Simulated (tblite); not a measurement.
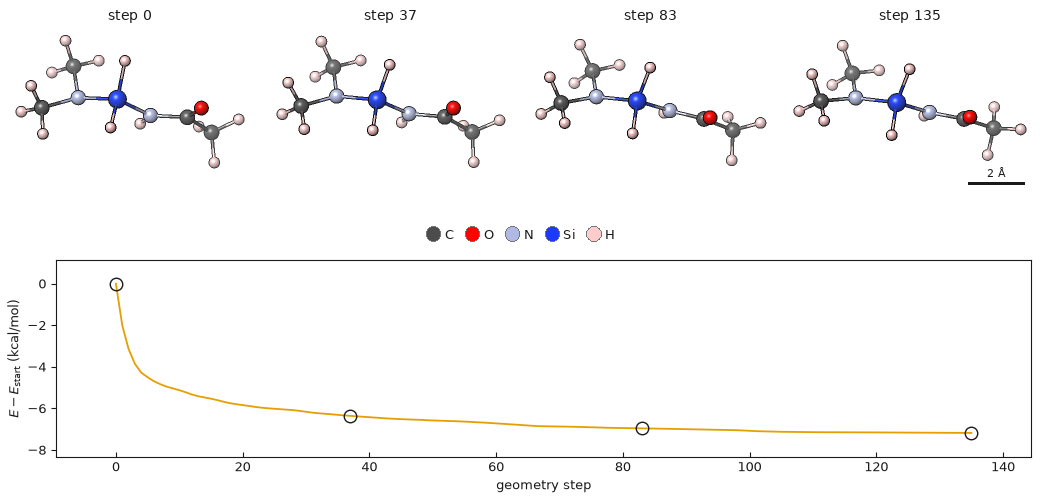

Frames of a relaxation of C4H12N2OSi, marked on the history of the run. The picture is a ball-and-stick view, seen from a free direction.

These are results of GFN2-xTB geometry optimisation, gas phase in tblite, not measurements. 

Q: What happens along the run?

A: Over 135 geometry steps the energy falls by 7.18 kcal/mol. An H atom moves most after the best rigid fit: 0.92 Å. Largest moves by element: H 0.92 Å, O 0.53 Å, C 0.33 Å, N 0.23 Å, Si 0.14 Å. Among the contacts that change: O–Si 3.044 → 2.709 Å, C–N 1.477 → 1.444 Å, H–Si 1.485 → 1.456 Å, C–O 1.240 → 1.215 Å. Among the angles between lasting bonds that change: Si–N–H 114.4° → 126.4°, N–Si–H 107.6° → 115.9°, C–N–Si 121.7° → 114.0°. Among other motions, groups turn about C–C by about 25°, N–Si by about 20°. From step 0 to 37: O and H atoms move most (0.29 Å), energy −6.36 kcal/mol. From step 37 to 83: O and H atoms move most (0.37 Å), energy −0.59 kcal/mol. From step 83 to 135: an H atom moves most (0.46 Å), energy −0.23 kcal/mol.

Run time: the GFN2-xTB geometry optimisation behind this (20 atoms in its input) needed 1.6 s of wall time on one thread of Arm Neoverse N1, with a peak memory of 0.18 GiB. The host was shared with other jobs, which can slow a run.
